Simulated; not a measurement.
# PbO: crystal structure

PbO (space group Cmmm, No. 65), with a = 6.249 Å, b = 6.500 Å and c = 3.090 Å. Cell and atoms were relaxed with LDA.

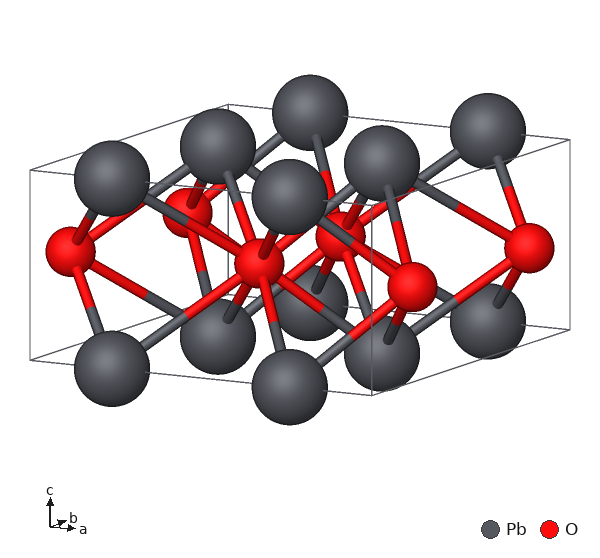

An atom on a face belongs half to this cell, one on an edge a quarter and one at a corner an eighth, since the neighbouring cells share it. That gives:

```
element       place  drawn  share of each  atoms
     Pb  on an edge      8            1/4      2
     Pb   on a face      4            1/2      2
      O   on a face      4            1/2      2
      O      inside      2              1      2
```

So the cell holds 4 Pb and 4 O, which is four formula units of PbO.

Its volume is 125.51 Å³ and the atoms in it weigh 892.80 u, so the density is 892.80 × 1.6605 / 125.51 = 11.81 g/cm³.

The structure was constructed for the calculation and doesn't come from an experiment.

Run time: 27 s on 4 threads of Arm Neoverse V2, shared host (cell relaxation, LDA, PbO, 4 atoms, k-mesh 10×10×14, cutoff 420 eV).
